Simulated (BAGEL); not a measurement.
# triplet C3H2F4 at 4 levels

Aim: a comparison of 4 runs (UHF/STO-3G, UHF/3-21G, ROHF/6-31G*, UHF/6-31G*) of triplet C3H2F4. 

The results are computed with BAGEL 1.2.2.

## Step 1: The structure to begin with

C3H2F4 has 9 atoms, charge 0, and is taken as a triplet. SMILES of the parent species: `F/C=C/C(F)(F)F`. The coordinates come from a PBE0-D4/def2-TZVP relaxation. That shape belongs to the parent species and isn't relaxed for this state.

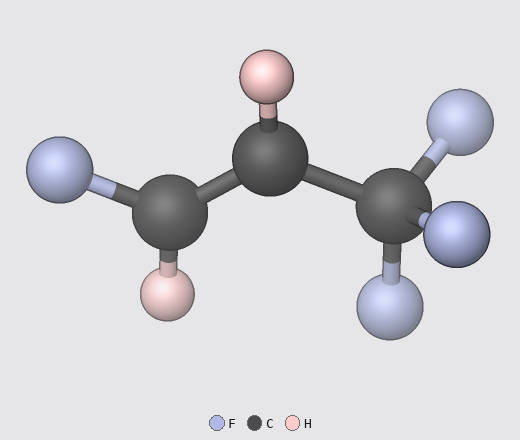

Viewed from a chosen angle; fluorine light blue, carbon dark grey, hydrogen pink.

## Step 2: A single-point energy at UHF/STO-3G (density fitting with cc-pvqz-jkfit) (run 1)

File input.json:

```json
{ "bagel": [

{
  "title": "molecule",
  "basis": "sto-3g",
  "df_basis": "cc-pvqz-jkfit",
  "angstrom": true,
  "geometry": [
    { "atom": "F", "xyz": [       0.590290,      -2.058840,       1.419150 ] },
    { "atom": "C", "xyz": [       0.552520,      -1.156780,       0.448730 ] },
    { "atom": "C", "xyz": [      -0.245360,      -0.108770,       0.511630 ] },
    { "atom": "C", "xyz": [      -0.289000,       0.902920,      -0.574830 ] },
    { "atom": "F", "xyz": [      -1.519290,       1.000270,      -1.099280 ] },
    { "atom": "F", "xyz": [       0.030820,       2.122030,      -0.117010 ] },
    { "atom": "F", "xyz": [       0.551000,       0.620850,      -1.578300 ] },
    { "atom": "H", "xyz": [       1.230340,      -1.380110,      -0.366320 ] },
    { "atom": "H", "xyz": [      -0.901340,       0.058430,       1.356220 ] }
  ]
},

{ "title": "uhf", "nopen": 2 },

{ "title": "print", "file": "orbitals.molden", "orbitals": true }

]}
```

Command:

```console
BAGEL_NUM_THREADS=1 BAGEL input.json > input.out
```

Output:

```text
* using 1 threads per process

  ===============================================================
  ===============================================================

  *** Geometry ***

  { "atom" : "F", "xyz" : [      1.115486,     -3.890644,      2.681805 ] },
  { "atom" : "C", "xyz" : [      1.044111,     -2.185997,      0.847977 ] },
  { "atom" : "C", "xyz" : [     -0.463663,     -0.205546,      0.966841 ] },
[... 5 lines of this table left out ...]
  { "atom" : "H", "xyz" : [     -1.703286,      0.110417,      2.562884 ] },

  Number of auxiliary basis functions:      844

  Since a DF basis is specified, we compute 2- and 3-index integrals:
    o Being stored without compression. Storage requirement is 0.009 GB

  Number of basis functions:       37
  Number of electrons      :       56

    * METHOD: MOLECULE                             0.74

  *** Open-shell HF ***

  === Nuclear Repulsion ===
   319.6507434587

      * DIIS with orbital gradients will be used.

  === UHF iteration (sto-3g) ===
      0       -505.13114066          0.04456965           0.16
      1       -505.33605912          0.01218946           0.15
      2       -505.35306655          0.00359543           0.15
[... 10 lines of this table left out ...]
     13       -505.35606882          0.00000001           0.16
    * SCF iteration converged.

    * S^2 (UHF) is 2.0193

    * Permanent dipole moment:
           (    0.003620,     0.172012,    -0.202183) a.u.

    * METHOD: UHF                                  2.31

    * METHOD: PRINT                                0.01

  ===============================================================
```

It took 3.6 s on 1 thread of AMD EPYC 7R43 (Zen 3), shared host; peak memory 0.098 GiB.

## Step 3: The energy at UHF/3-21G (density fitting with cc-pvqz-jkfit) (run 2)

File input.json:

```json
{ "bagel" : [

{
  "title" : "molecule",
  "basis" : "3-21g",
  "df_basis" : "cc-pvqz-jkfit",
  "angstrom" : true,
  "geometry" : [
    { "atom" : "F", "xyz" : [    0.590290,   -2.058840,    1.419150 ] },
    { "atom" : "C", "xyz" : [    0.552520,   -1.156780,    0.448730 ] },
    { "atom" : "C", "xyz" : [   -0.245360,   -0.108770,    0.511630 ] },
    { "atom" : "C", "xyz" : [   -0.289000,    0.902920,   -0.574830 ] },
    { "atom" : "F", "xyz" : [   -1.519290,    1.000270,   -1.099280 ] },
    { "atom" : "F", "xyz" : [    0.030820,    2.122030,   -0.117010 ] },
    { "atom" : "F", "xyz" : [    0.551000,    0.620850,   -1.578300 ] },
    { "atom" : "H", "xyz" : [    1.230340,   -1.380110,   -0.366320 ] },
    { "atom" : "H", "xyz" : [   -0.901340,    0.058430,    1.356220 ] }
  ]
},
{ "title" : "uhf", "nopen" : 2 },
{ "title" : "print", "file" : "orbitals.molden", "orbitals" : true }

]}
```

Command:

```console
BAGEL_NUM_THREADS=1 BAGEL input.json > input.out
```

Output:

```text
* using 1 threads per process

  ===============================================================
  ===============================================================

  *** Geometry ***

  { "atom" : "F", "xyz" : [      1.115486,     -3.890644,      2.681805 ] },
  { "atom" : "C", "xyz" : [      1.044111,     -2.185997,      0.847977 ] },
  { "atom" : "C", "xyz" : [     -0.463663,     -0.205546,      0.966841 ] },
[... 5 lines of this table left out ...]
  { "atom" : "H", "xyz" : [     -1.703286,      0.110417,      2.562884 ] },

  Number of auxiliary basis functions:      844

  Since a DF basis is specified, we compute 2- and 3-index integrals:
    o Being stored without compression. Storage requirement is 0.030 GB

  Number of basis functions:       67
  Number of electrons      :       56

    * METHOD: MOLECULE                             0.75

  *** Open-shell HF ***

  === Nuclear Repulsion ===
   319.6507434587

      * DIIS with orbital gradients will be used.

  === UHF iteration (3-21g) ===
      0       -509.33483168          0.05265329           0.30
      1       -509.51737761          0.03102253           0.26
      2       -509.56605568          0.01789910           0.26
[... 13 lines of this table left out ...]
     16       -509.58965366          0.00000000           0.29
    * SCF iteration converged.

    * S^2 (UHF) is 2.0187

    * Permanent dipole moment:
           (    0.014568,     0.212904,    -0.266194) a.u.

    * METHOD: UHF                                  5.20

    * METHOD: PRINT                                0.02

  ===============================================================
```

Run time: 6.6 s. Hardware: 1 thread of AMD EPYC 7R43 (Zen 3), shared host; peak memory 0.15 GiB.

Run 3 isn't shown in full; the table further down has it.

## Step 4: The energy at UHF/6-31G(d) (density fitting with cc-pvqz-jkfit, spherical functions) (run 4)

File input.json:

```json
{ "bagel": [

{
  "title": "molecule",
  "basis": "6-31gs.json",
  "df_basis": "cc-pvqz-jkfit",
  "angstrom": true,
  "geometry": [
    { "atom": "F", "xyz": [       0.590290,      -2.058840,       1.419150 ] },
    { "atom": "C", "xyz": [       0.552520,      -1.156780,       0.448730 ] },
    { "atom": "C", "xyz": [      -0.245360,      -0.108770,       0.511630 ] },
    { "atom": "C", "xyz": [      -0.289000,       0.902920,      -0.574830 ] },
    { "atom": "F", "xyz": [      -1.519290,       1.000270,      -1.099280 ] },
    { "atom": "F", "xyz": [       0.030820,       2.122030,      -0.117010 ] },
    { "atom": "F", "xyz": [       0.551000,       0.620850,      -1.578300 ] },
    { "atom": "H", "xyz": [       1.230340,      -1.380110,      -0.366320 ] },
    { "atom": "H", "xyz": [      -0.901340,       0.058430,       1.356220 ] }
  ]
},

{ "title": "uhf", "nopen": 2 },

{ "title": "print", "file": "orbitals.molden", "orbitals": true }

]}
```

The basis set 6-31G* is read from a file made from the Basis Set Exchange's data (not shown).

Command:

```console
BAGEL_NUM_THREADS=1 BAGEL input.json > input.out
```

Output:

```text
* using 1 threads per process

  ===============================================================
  ===============================================================

  *** Geometry ***

  { "atom" : "F", "xyz" : [      1.115486,     -3.890644,      2.681805 ] },
  { "atom" : "C", "xyz" : [      1.044111,     -2.185997,      0.847977 ] },
  { "atom" : "C", "xyz" : [     -0.463663,     -0.205546,      0.966841 ] },
[... 5 lines of this table left out ...]
  { "atom" : "H", "xyz" : [     -1.703286,      0.110417,      2.562884 ] },

  Number of auxiliary basis functions:      844

  Since a DF basis is specified, we compute 2- and 3-index integrals:
    o Being stored without compression. Storage requirement is 0.070 GB

  Number of basis functions:      102
  Number of electrons      :       56

    * METHOD: MOLECULE                             0.95

  *** Open-shell HF ***

  === Nuclear Repulsion ===
   319.6507434587

      * DIIS with orbital gradients will be used.

  === UHF iteration (6-31gs.json) ===
      0       -512.03598584          0.04170047           0.47
      1       -512.24840528          0.02719673           0.50
      2       -512.31844902          0.01665775           0.46
[... 13 lines of this table left out ...]
     16       -512.36189750          0.00000001           0.47
    * SCF iteration converged.

    * S^2 (UHF) is 2.0204

    * Permanent dipole moment:
           (    0.005622,     0.182235,    -0.217053) a.u.

    * METHOD: UHF                                  8.35

    * METHOD: PRINT                                0.05

  ===============================================================
```

Wall time 9.9 s (1 thread of AMD EPYC 7R43 (Zen 3), shared host); peak memory 0.23 GiB.

## Step 5: The series

| run | level | energy (Eh) | dipole moment (D) | ⟨S²⟩ | wall time |
| --- | --- | --- | --- | --- | --- |
| 1 | UHF/STO-3G (density fitting with cc-pvqz-jkfit) | -505.356069 | 0.67 | 2.019 | 3.6 s |
| 2 | UHF/3-21G (density fitting with cc-pvqz-jkfit) | -509.589654 | 0.87 | 2.019 | 6.6 s |
| 3 | ROHF/6-31G* (density fitting with cc-pvqz-jkfit, spherical functions) | -512.353097 | 0.73 | 2.000 | 9.3 s |
| 4 | UHF/6-31G* (density fitting with cc-pvqz-jkfit, spherical functions) | -512.361898 | 0.72 | 2.020 | 9.9 s |

## Step 6: Results

| quantity | value |
| --- | --- |
| run 4: total energy | -512.36190 Eh |
| run 4: dipole moment | 0.72 D |
| run 4: ⟨S²⟩ | 2.020 |

The dipole moment (its size) runs from 0.67 D (UHF/STO-3G) to 0.87 D (UHF/3-21G). In run 1 the basis is minimal, so the values are rough. All runs together took 29 s, the longest 9.9 s.
